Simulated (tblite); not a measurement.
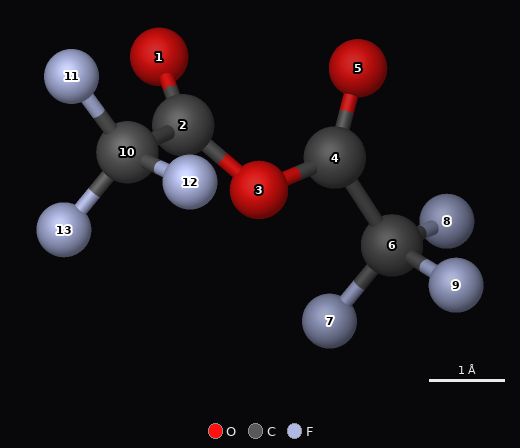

*The structure as given in the input (ball-and-stick view, seen at a tilt; atoms are numbered from 1 in the order of the input).*

## Run report: C₄F₆O₃, geometry relaxation

System: C₄F₆O₃, SMILES O=C(OC(=O)C(F)(F)F)C(F)(F)F.
Method: GFN2-xTB geometry optimisation, gas phase (tblite 0.8.0).

The input:
```
{"job": {"xc": "GFN2-xTB", "basis": "xTB", "kind": "relax"}, "charge": 0, "multiplicity": 1}
O      1.173200    -1.800500     0.187700
C      1.118700    -0.595400    -0.080200
O     -0.006000     0.150200    -0.103000
C     -1.039200    -0.292100     0.668700
O     -0.901000    -0.977800     1.697800
C     -2.365600     0.260500     0.165100
F     -2.426200     0.267500    -1.198400
F     -3.440100    -0.428600     0.606200
F     -2.540200     1.550900     0.557100
C      2.306900     0.244000    -0.510700
F      3.509200    -0.266600    -0.133500
F      2.251800     1.510100    -0.014100
F      2.354100     0.378300    -1.860400
```

The first line tells a small driver script what to run in tblite; the rest is the geometry in Å.

Launch command:
```bash
OMP_NUM_THREADS=1 python <driver script> task.json out
```

What the program printed:
```
step      E/eV     max force
  0   -1336.29862    4.643
  1   -1336.27487    7.743
  2   -1336.69850    1.247
  3   -1336.71772    0.393
  4   -1336.72340    0.288
  5   -1336.72765    0.442
  6   -1336.73513    0.585
  7   -1336.73901    0.452
  8   -1336.74178    0.127
  9   -1336.74387    0.193
 10   -1336.74555    0.193
 11   -1336.74734    0.132
 12   -1336.74849    0.079
 13   -1336.74927    0.074
 14   -1336.75000    0.103
 15   -1336.75095    0.095
 16   -1336.75221    0.095
 17   -1336.75387    0.115
 18   -1336.75590    0.155
 19   -1336.75817    0.169
 20   -1336.76061    0.137
 21   -1336.76347    0.148
 22   -1336.76751    0.183
 23   -1336.77325    0.188
 24   -1336.77918    0.160
 25   -1336.78346    0.149
 26   -1336.78654    0.133
 27   -1336.78810    0.108
 28   -1336.78935    0.134
 29   -1336.78996    0.117
 30   -1336.79060    0.072
 31   -1336.79105    0.061
 32   -1336.79172    0.092
 33   -1336.79268    0.112
 34   -1336.79414    0.136
 35   -1336.79566    0.138
 36   -1336.79685    0.108
 37   -1336.79781    0.088
 38   -1336.79870    0.088
 39   -1336.79980    0.090
 40   -1336.80124    0.157
 41   -1336.80268    0.112
 42   -1336.80394    0.231
 43   -1336.80524    0.139
 44   -1336.80706    0.101
 45   -1336.80866    0.131
 46   -1336.81027    0.109
 47   -1336.81128    0.079
 48   -1336.81147    0.206
 49   -1336.81222    0.050
 50   -1336.81240    0.027
 51   -1336.81240    0.027
 52   -1336.81245    0.021
 53   -1336.81249    0.040
 54   -1336.81251    0.013
 55   -1336.81252    0.011
 56   -1336.81254    0.017
 57   -1336.81255    0.022
 58   -1336.81255    0.008
 59   -1336.81256    0.008
 60   -1336.81256    0.008
 61   -1336.81257    0.006
 62   -1336.81257    0.005
 63   -1336.81257    0.005
 64   -1336.81258    0.007
 65   -1336.81258    0.004
```

Trajectory as extended XYZ (Å, eV, eV/Å), 8 of the 12 frames kept, from step=0 to step=65:
```
13
Properties=species:S:1:pos:R:3:forces:R:3 step=0 energy=-1336.29862
O     1.1732   -1.8005    0.1877   -0.0680   3.9490  -0.8820
C     1.1187   -0.5954   -0.0802    0.2810  -4.1350   0.8870
O    -0.0060    0.1502   -0.1030   -0.3520  -0.3810   0.3390
C    -1.0392   -0.2921    0.6687    0.7030  -2.3710   3.8350
O    -0.9010   -0.9778    1.6978   -0.6990   2.5120  -3.8420
C    -2.3656    0.2605    0.1651   -1.5720   0.7400  -0.7230
F    -2.4262    0.2675   -1.1984    0.1560  -0.1070   1.1070
F    -3.4401   -0.4286    0.6062    0.9800   0.4070  -0.2740
F    -2.5402    1.5509    0.5571    0.2420  -0.8760  -0.1940
C     2.3069    0.2440   -0.5107    1.8090   1.1670  -0.5880
F     3.5092   -0.2666   -0.1335   -1.2270   0.2770  -0.2250
F     2.2518    1.5101   -0.0141   -0.1020  -0.9840  -0.2220
F     2.3541    0.3783   -1.8604   -0.1510  -0.1980   0.7810
13
Properties=species:S:1:pos:R:3:forces:R:3 step=11 energy=-1336.74734
O     1.2541   -1.7762    0.1849   -0.0470   0.0010   0.0290
C     1.1453   -0.6323   -0.0805    0.0920   0.0200   0.0380
O    -0.0101    0.0967   -0.0691    0.0020  -0.1130   0.0570
C    -1.0580   -0.3072    0.7093   -0.0500  -0.0320   0.0960
O    -0.9910   -0.9763    1.6796    0.0240   0.0290  -0.1270
C    -2.3848    0.2950    0.1540   -0.0090   0.0000   0.0090
F    -2.4126    0.2682   -1.1773    0.0040   0.0080   0.0200
F    -3.4113   -0.4150    0.6084   -0.0460   0.0330  -0.0360
F    -2.5476    1.5580    0.5463    0.0370   0.0010  -0.0160
C     2.3293    0.2716   -0.5399    0.0300   0.0280  -0.0360
F     3.4777   -0.2671   -0.1468    0.0290   0.0180  -0.0030
F     2.2432    1.4944   -0.0205   -0.0250   0.0040   0.0170
F     2.3616    0.3908   -1.8660   -0.0400   0.0040  -0.0490
13
Properties=species:S:1:pos:R:3:forces:R:3 step=17 energy=-1336.75387
O     1.2776   -1.7854    0.2105    0.0600   0.0750   0.0330
C     1.1627   -0.6433   -0.0610   -0.0600  -0.0360  -0.0600
O    -0.0064    0.0687   -0.0514   -0.0140   0.0490   0.0140
C    -1.0669   -0.3249    0.7182   -0.0110  -0.0670   0.0160
O    -1.0112   -1.0082    1.6786   -0.0280   0.0290  -0.0730
C    -2.3875    0.3024    0.1553    0.0550  -0.0100  -0.0310
F    -2.4039    0.2747   -1.1760    0.0390  -0.0030  -0.0240
F    -3.4381   -0.3852    0.5914    0.0650   0.0510   0.0230
F    -2.5293    1.5711    0.5384    0.0480  -0.0440   0.0280
C     2.3321    0.2773   -0.5506   -0.0790  -0.0360   0.0670
F     3.4940   -0.2431   -0.1689   -0.0280   0.0340  -0.0660
F     2.2310    1.4968   -0.0238   -0.0060  -0.0100  -0.0300
F     2.3415    0.3995   -1.8785   -0.0400  -0.0330   0.1030
13
Properties=species:S:1:pos:R:3:forces:R:3 step=29 energy=-1336.78996
O     1.4204   -1.7723    0.4373    0.0130   0.0910   0.0310
C     1.2070   -0.6743    0.0651   -0.0040  -0.0550  -0.0040
O     0.0027   -0.0344    0.0242   -0.0100  -0.0060   0.0140
C    -1.0997   -0.4644    0.7045   -0.0180  -0.0040   0.0590
O    -1.1400   -1.2334    1.5971    0.0230   0.0070  -0.1140
C    -2.3129    0.3288    0.1237   -0.0250   0.0180   0.0000
F    -2.2910    0.3186   -1.2085   -0.0160  -0.0130  -0.0070
F    -3.4665   -0.1894    0.5241    0.0270   0.0080   0.0180
F    -2.2620    1.6009    0.5230   -0.0210  -0.0090   0.0090
C     2.2522    0.3058   -0.5566    0.0240  -0.0080  -0.0140
F     3.4927   -0.1048   -0.3289   -0.0090  -0.0200  -0.0040
F     2.1182    1.5295   -0.0465    0.0070  -0.0100   0.0040
F     2.0747    0.3899   -1.8762    0.0090   0.0000   0.0080
13
Properties=species:S:1:pos:R:3:forces:R:3 step=35 energy=-1336.79566
O     1.4652   -1.7308    0.5531   -0.0240  -0.0210   0.0300
C     1.2179   -0.6705    0.1051    0.0110   0.0560   0.0050
O     0.0062   -0.0480    0.0358    0.0030   0.0140   0.0000
C    -1.1049   -0.4942    0.6881   -0.0200  -0.0480  -0.1280
O    -1.1631   -1.3322    1.5129   -0.0590  -0.0080   0.0430
C    -2.2968    0.3438    0.1218    0.0140  -0.0420   0.0180
F    -2.2786    0.3261   -1.2126   -0.0300   0.0070   0.0490
F    -3.4631   -0.1356    0.5287   -0.0330  -0.0250   0.0170
F    -2.2048    1.6120    0.5185   -0.0020   0.0450   0.0000
C     2.2316    0.3059   -0.5665    0.0140   0.0180   0.0440
F     3.4806   -0.0930   -0.3753    0.0510  -0.0110  -0.0320
F     2.0985    1.5286   -0.0506    0.0480   0.0250  -0.0070
F     2.0069    0.3883   -1.8768    0.0270  -0.0110  -0.0390
13
Properties=species:S:1:pos:R:3:forces:R:3 step=47 energy=-1336.81128
O     1.4962   -1.5878    0.7743    0.0340   0.0210  -0.0060
C     1.2354   -0.6009    0.1860   -0.0150  -0.0390  -0.0040
O     0.0041   -0.0335    0.0193   -0.0060   0.0080   0.0230
C    -1.1240   -0.5489    0.5921   -0.0280   0.0290  -0.0680
O    -1.2159   -1.4828    1.3034    0.0550  -0.0410   0.0360
C    -2.3179    0.3415    0.1239   -0.0430   0.0260  -0.0130
F    -2.4090    0.3498   -1.2062    0.0150   0.0000  -0.0060
F    -3.4635   -0.1122    0.6141   -0.0150  -0.0260   0.0120
F    -2.1623    1.6000    0.5330    0.0290   0.0290   0.0020
C     2.2580    0.3081   -0.5686    0.0320   0.0340   0.0120
F     3.4958   -0.1480   -0.4361    0.0030  -0.0720   0.0020
F     2.2271    1.5495   -0.0840   -0.0450   0.0360  -0.0020
F     1.9716    0.3656   -1.8692   -0.0170  -0.0050   0.0140
13
Properties=species:S:1:pos:R:3:forces:R:3 step=53 energy=-1336.81249
O     1.5050   -1.5649    0.8063    0.0100  -0.0220   0.0180
C     1.2372   -0.5919    0.1995   -0.0100   0.0280  -0.0270
O     0.0041   -0.0316    0.0192    0.0010  -0.0020   0.0090
C    -1.1264   -0.5576    0.5766   -0.0060  -0.0200   0.0030
O    -1.2152   -1.5061    1.2701    0.0120   0.0190  -0.0120
C    -2.3203    0.3425    0.1229    0.0060  -0.0040   0.0010
F    -2.4230    0.3546   -1.2064    0.0000   0.0020   0.0130
F    -3.4626   -0.1074    0.6251   -0.0020   0.0080  -0.0070
F    -2.1485    1.5990    0.5336    0.0000  -0.0060  -0.0040
C     2.2582    0.3092   -0.5669   -0.0030   0.0060   0.0040
F     3.4920   -0.1614   -0.4438   -0.0060  -0.0080   0.0030
F     2.2367    1.5539   -0.0893   -0.0010   0.0010  -0.0010
F     1.9584    0.3621   -1.8647    0.0000  -0.0020   0.0000
13
Properties=species:S:1:pos:R:3:forces:R:3 step=65 energy=-1336.81258
O     1.5051   -1.5627    0.8065    0.0010   0.0000   0.0020
C     1.2358   -0.5900    0.1989    0.0010   0.0010   0.0000
O     0.0026   -0.0310    0.0196    0.0010   0.0010  -0.0010
C    -1.1270   -0.5594    0.5767    0.0020  -0.0010  -0.0010
O    -1.2130   -1.5079    1.2700   -0.0020  -0.0030   0.0010
C    -2.3200    0.3413    0.1234   -0.0010   0.0000   0.0010
F    -2.4217    0.3540   -1.2058    0.0000   0.0010   0.0000
F    -3.4642   -0.1050    0.6238   -0.0020   0.0000   0.0010
F    -2.1454    1.5974    0.5343    0.0000   0.0010  -0.0010
C     2.2573    0.3101   -0.5672    0.0000   0.0000   0.0000
F     3.4896   -0.1640   -0.4421    0.0000  -0.0010  -0.0020
F     2.2378    1.5549   -0.0904    0.0000   0.0010   0.0000
F     1.9589    0.3628   -1.8654    0.0010  -0.0010   0.0010
```

Results in brief:

```tsv
quantity	value
outcome	converged
total energy	−1336.8126 eV
hardware	1 CPU thread, shared host
peak memory	0.18 GiB
```

The GFN2-xTB geometry optimisation behind this (13 atoms in its input) took 0.48 s on one thread of Intel Xeon Platinum 8488C. The machine was shared with other jobs, which can slow a run.
